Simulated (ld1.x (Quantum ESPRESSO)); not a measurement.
# An RRKJ potential for nickel, from input to tests

Aim: build the potential from the settings below, then test how well it stands in for the atom: other configurations, scattering, ghost states and the plane-wave cutoff that it needs.

The numbers are computed with ld1.x (Quantum ESPRESSO) 7.5 (PBEsol, scalar-relativistic, spin-unpolarised reference atom).

**1. The design**

Typed settings, in words:

| Property | Result |
| --- | --- |
| element | nickel (Ni, Z = 28) |
| type | norm-conserving RRKJ (Kleinman–Bylander form) |
| frozen core | [Ne] |
| valence charge | 18 |
| reference configuration | 3s2 3p6 3d8 4s2 4p0 |
| partial waves | 3s (bound): rc 0.90 bohr; 3p (bound): rc 0.95 bohr; 3d (bound): rc 1.10 bohr |
| occupied shells without a wave | 4s |
| local potential | the d channel |
| core correction | a·sin(br)/r model core inside 0.65 bohr |

**2. Generation**

File Ni.in:

```
 &input
   title='Ni', zed=28., rel=1, dft='PBESOL', iswitch=3,
   config='[Ar] 3d8 4s2 4p0',
   nld=3, rlderiv=1.20, eminld=-10.0, emaxld=5.0, deld=0.04
 /
 &inputp
   pseudotype=2, tm=.false., rho0=0.02, lloc=2,
   nlcc=.true., rcore=0.65,
   file_pseudopw='Ni.UPF', file_wfcaegen='ae.wfc', file_wfcncgen='nc.wfc', file_beta='beta', file_chi='chi'
 /
3
3S  1  0   2.00   0.00  0.90  0.90  0.0
3P  2  1   6.00   0.00  0.95  0.95  0.0
3D  3  2   8.00   0.00  1.10  1.10  0.0
 &test
   configts(1)='3s2 3p6 3d8 4s2 4p0'
 /
```

Started as:

```bash
ld1.x < Ni.in > Ni.out
```

Output in Ni.out (without the banner and most projector matrices):

```text
     Program LD1 v.7.5
     --------------------------- All-electron run ----------------------------

     Ni
     scalar relativistic calculation

     atomic number is 28.00
     dft =PBESOL   lsd =0 sic =0 latt =0  beta=0.20 tr2=1.0E-14
     Exchange-correlation= PBESOL
                           (   1   4  10   8   0   0   0)
     mesh =1195 r(mesh) =  98.77016 a.u. xmin = -7.00 dx = 0.01250
     1 Ry =  13.60569312 eV, c = 137.03599908

     n l     nl                  e(Ry)          e(Ha)          e(eV)
     1 0     1S 1( 2.00)      -603.0081      -301.5041     -8204.3437
     2 0     2S 1( 2.00)       -72.0919       -36.0459      -980.8602
     2 1     2P 1( 6.00)       -62.0452       -31.0226      -844.1684
     3 0     3S 1( 2.00)        -8.1420        -4.0710      -110.7772
     3 1     3P 1( 6.00)        -5.2371        -2.6186       -71.2545
     3 2     3D 1( 8.00)        -0.6542        -0.3271        -8.9004
     4 0     4S 1( 2.00)        -0.4162        -0.2081        -5.6621
     4 1     4P 1( 0.00)        -0.0876        -0.0438        -1.1922

     final scf error:  5.0E-15 reached in  39 iterations

     Etot =   -3038.473244 Ry,   -1519.236622 Ha,  -41340.534516 eV

     Ekin =    3080.334450 Ry,    1540.167225 Ha,   41910.085242 eV
     Encl =   -7295.645835 Ry,   -3647.822917 Ha,  -99262.318363 eV
     Eh   =    1300.641018 Ry,     650.320509 Ha,   17696.122551 eV
     Exc  =    -123.802877 Ry,     -61.901438 Ha,   -1684.423945 eV

     normalization and overlap integrals

     s(1S/1S) =  1.000000  <r> =   0.0541  <r2> =    0.0039  r(max) =   0.0353
     s(2S/2S) =  1.000000  <r> =   0.2451  <r2> =    0.0709  r(max) =   0.2055
     s(2P/2P) =  1.000000  <r> =   0.2154  <r2> =    0.0570  r(max) =   0.1641
     s(3S/3S) =  1.000000  <r> =   0.7406  <r2> =    0.6339  r(max) =   0.6410
     s(3P/3P) =  1.000000  <r> =   0.7790  <r2> =    0.7171  r(max) =   0.6491
     s(3D/3D) =  1.000000  <r> =   1.0113  <r2> =    1.3894  r(max) =   0.6252
     s(4S/4S) =  1.000000  <r> =   2.7945  <r2> =    9.1358  r(max) =   2.2374
     s(4P/4P) =  1.000000  <r> =   4.3319  <r2> =   22.9842  r(max) =   3.1355

     ------------------------ End of All-electron run ------------------------

     --------------------- Generating NC pseudopotential ---------------------

      Generating local pot.: lloc=2, matching radius rcloc =   1.1000

      Computing core charge for nlcc:

       r > 0.66 : true rho core
       r < 0.66 : rho core = a sin(br)/r    a=   1.40  b=   4.25

      Integrated core pseudo-charge :   2.20

      Wfc   3S  rcut= 0.898  Estimated cut-off energy=       61.79 Ry
      Using 4 Bessel functions for this wfc, rho(0) = 0.020
      This function has    0 nodes for 0 < r <    0.898

      Wfc   3P  rcut= 0.944  Estimated cut-off energy=      200.59 Ry
      This function has    0 nodes for 0 < r <    0.944

     ------------------- End of pseudopotential generation -------------------

     [... the all-electron block is printed once more ...]


     Computing logarithmic derivative in   1.20510
     Computing logarithmic derivative in   1.20510
     Computing the partial wave expansion
     R is outside the sphere for l=    0 j= 0.00
     R is outside the sphere for l=    1 j= 0.00
       no projector for channel:   2

     ---------------------- Testing the pseudopotential ----------------------

     Ni
     scalar relativistic calculation

     atomic number is 28.00   valence charge is 18.00
     dft =PBESOL   lsd =0 sic =0 latt =0  beta=0.20 tr2=1.0E-14
     mesh =1195 r(mesh) =  98.77016 xmin = -7.00 dx = 0.01250

     n l     nl             e AE (Ry)        e PS (Ry)    De AE-PS (Ry)
     1 0     3S   1( 2.00)       -8.14198       -8.14197       -0.00000
     2 1     3P   1( 6.00)       -5.23711       -5.23712        0.00002
     3 2     3D   1( 8.00)       -0.65417       -0.65418        0.00001
     2 0     4S   1( 2.00)       -0.41616       -0.41078       -0.00537  !
     3 1     4P   1( 0.00)       -0.08762       -0.08537       -0.00226

     eps = 6.9E-15  iter = 23

     Etot =   -3038.473244 Ry,   -1519.236622 Ha,  -41340.534516 eV
     Etotps =  -338.350204 Ry,    -169.175102 Ha,   -4603.489038 eV

     Ekin =     191.130780 Ry,      95.565390 Ha,    2600.466740 eV
     Encl =    -838.961228 Ry,    -419.480614 Ha,  -11414.649009 eV
     Ehrt =     293.235675 Ry,     146.617837 Ha,    3989.674601 eV
     Ecxc =     -34.656329 Ry,     -17.328164 Ha,    -471.523377 eV
     (Ecc =      -0.954818 Ry,      -0.477409 Ha,     -12.990962 eV)
     Epseu=      50.900899 Ry,      25.450449 Ha,     692.542007 eV

     ---------------------- End of pseudopotential test ----------------------
```

It took 3.1 s on 1 thread of Intel Xeon Platinum 8488C, shared host. This counts the later configuration tests of the new file too.

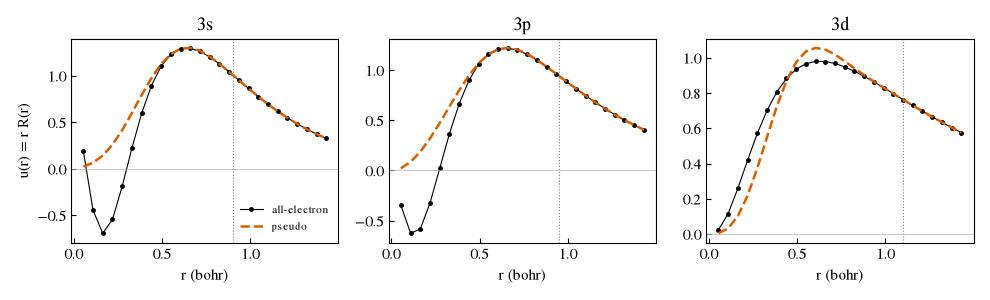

Bound waves of the atom and their pseudo partners (3s, 3p, 3d), with the matching radii dotted. The curves join 26 sampled radii, too few to resolve the innermost nodes.

(Continued in part 2 of 2.)
